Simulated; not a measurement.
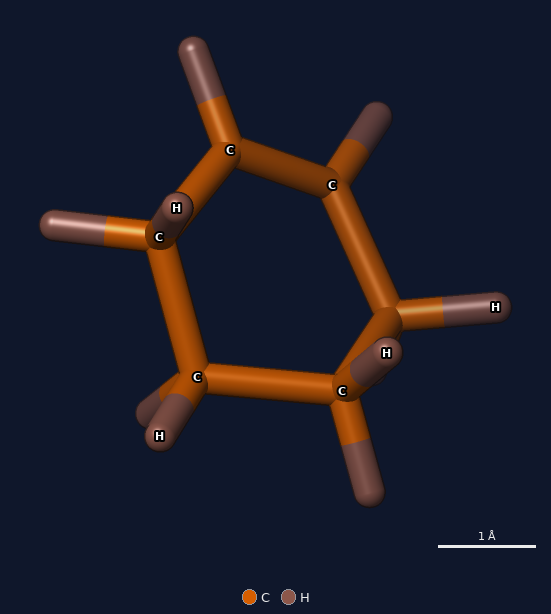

The structure as given in the input (stick view, seen at a tilt).

**Single-point calculation of C6H10**

C6H10 (cyclohexene), computed with r2SCAN0/6-31G*, RKS.

The geometry comes from this level: PBE0-D4/def2-TZVP.

**The input**
```yaml
crystal:
  periodic: [false, false, false]
  atoms:
    - {symbol: C, position_ang: [-0.464050, -0.236510, 1.452750]}
    - {symbol: C, position_ang: [0.851280, -0.250760, 1.262640]}
    - {symbol: C, position_ang: [1.493350, -0.063410, -0.076620]}
    - {symbol: C, position_ang: [0.487870, -0.193190, -1.212890]}
    - {symbol: C, position_ang: [-0.788270, 0.571000, -0.893930]}
    - {symbol: C, position_ang: [-1.453320, 0.013300, 0.357340]}
    - {symbol: H, position_ang: [-0.858780, -0.407740, 2.450660]}
    - {symbol: H, position_ang: [1.509460, -0.411400, 2.112320]}
    - {symbol: H, position_ang: [2.302040, -0.791890, -0.200040]}
    - {symbol: H, position_ang: [1.979770, 0.921010, -0.112290]}
    - {symbol: H, position_ang: [0.927280, 0.159490, -2.149980]}
    - {symbol: H, position_ang: [0.243480, -1.252050, -1.357210]}
    - {symbol: H, position_ang: [-1.481780, 0.537710, -1.738640]}
    - {symbol: H, position_ang: [-0.540980, 1.626250, -0.729490]}
    - {symbol: H, position_ang: [-1.978910, -0.922190, 0.121630]}
    - {symbol: H, position_ang: [-2.228430, 0.700370, 0.713770]}
basis:
  gaussian: {orbitals: 6-31G_st_-spherical.json}
hamiltonian: {xc: {name: r2SCAN0}}
accuracy: high
output: {orbitals: {seedname: orbitals}}
```

Hardware: 1 thread of Arm Neoverse N1, 24 GiB of memory available, shared host.

Launch command:
```bash
dft run in.yaml --threads 1 --pin off --max-ram 3480MiB --events-out events.jsonl --progress --plain --runs-dir runs
```

**Log**
```
Functional definition: r2SCAN0
  name "r2SCAN0"
  parameter a = 0.25
  parameter k0 = 0.174
  parameter k1 = 0.065
  parameter a1 = 4.9479
  exchange = (1 - a)*r2scan_x(k0 = k0, k1 = k1, a1 = a1) + a*exact_x
  correlation = r2scan_c
2736 factors; integrals over basis functions are off by at most 3.5e-9 eV
mean field evaluation 1: about -6373.7761 eV, gradient 4.9e1 eV
mean field evaluation 2: about -6373.2132 eV, gradient 5.3e1 eV
mean field evaluation 4: about -6379.9473 eV, gradient 5.7e-1 eV
mean field evaluation 8: about -6380.3672 eV, gradient 2.1e-1 eV
mean field evaluation 16: about -6380.3673 eV, gradient 8.1e-6 eV
mean field -6380.36733283 eV, -234.4741747132 hartree, gradient 3.2e-8 eV, S^2 0.000000; 0 other end points of the search recorded, 0 dependent functions left out
reference -6380.36733331 eV, -234.4741747310 hartree; 23, 23 occupied and 81, 81 virtual orbitals, 2736 factors
Total energy: -6380.36733331 eV, -234.4741747310 hartree
```

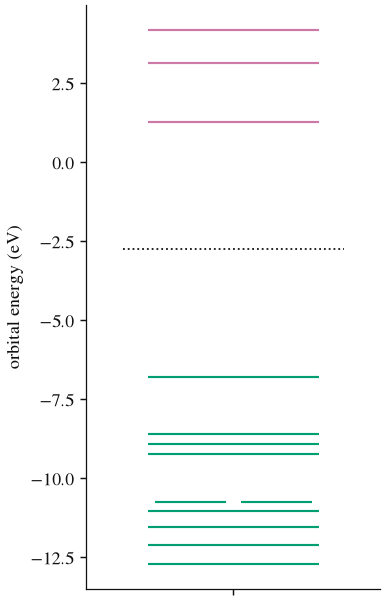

Orbital energies near the frontier; the dotted line parts filled from empty levels, and levels within 0.02 eV of each other stand side by side. Highest filled −6.78 eV, lowest empty 1.27 eV, 8.05 eV apart.

**Key numbers**

| quantity | value |
| --- | --- |
| outcome | converged |
| total energy | −234.474175 hartree |
| basis functions | 104 |
| SCF solution under orbital rotations | stable |
| HOMO | −6.78 eV |
| LUMO | 1.27 eV |
| wall time | 44 s |
| peak memory | 0.51 GiB |
